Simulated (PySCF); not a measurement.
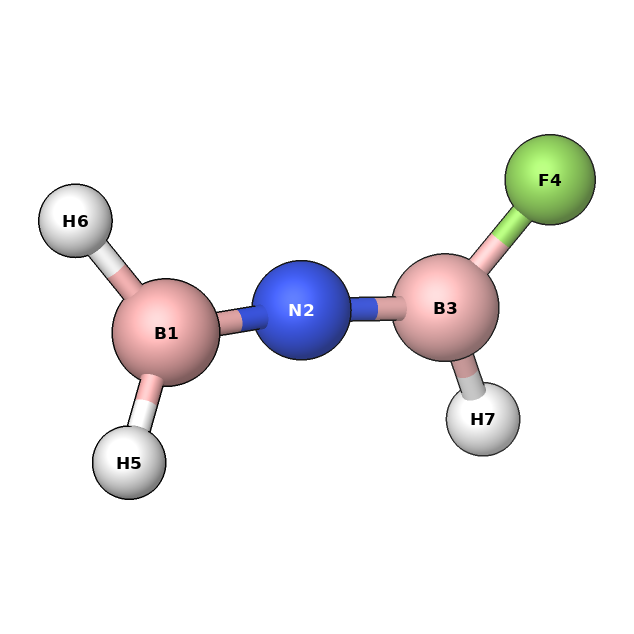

State: neutral, doublet. Computed geometry: GFN2-xTB optimisation. No frequency run is at hand to confirm it as a minimum. Method: UKS B3LYP, pcH-1 on B F H N, non-relativistic (PySCF 2.14.0).

Give the isotropic hyperfine couplings (Fermi-contact term alone) of B1, N2, B3, F4, H5, H6, H7.

| atom | isotope | a_iso (MHz) |
| --- | --- | --- |
| B1 | 11B | −56.9 |
| N2 | 14N | 23.1 |
| B3 | 11B | −27.6 |
| F4 | 19F | 116.0 |
| H5 | 1H | 261.8 |
| H6 | 1H | 265.6 |
| H7 | 1H | 86.9 |

The geometry is semi-empirical. Around B such bond lengths and angles can be off by a tenth of an ångström or more and by several degrees, and values that hang on the shape move with them.

Time and hardware: the PySCF run behind this (7 atoms in its input) needed 26 s on one thread of Arm Neoverse V1, with a peak memory of 0.39 GiB. The host was shared, so the time is rough.
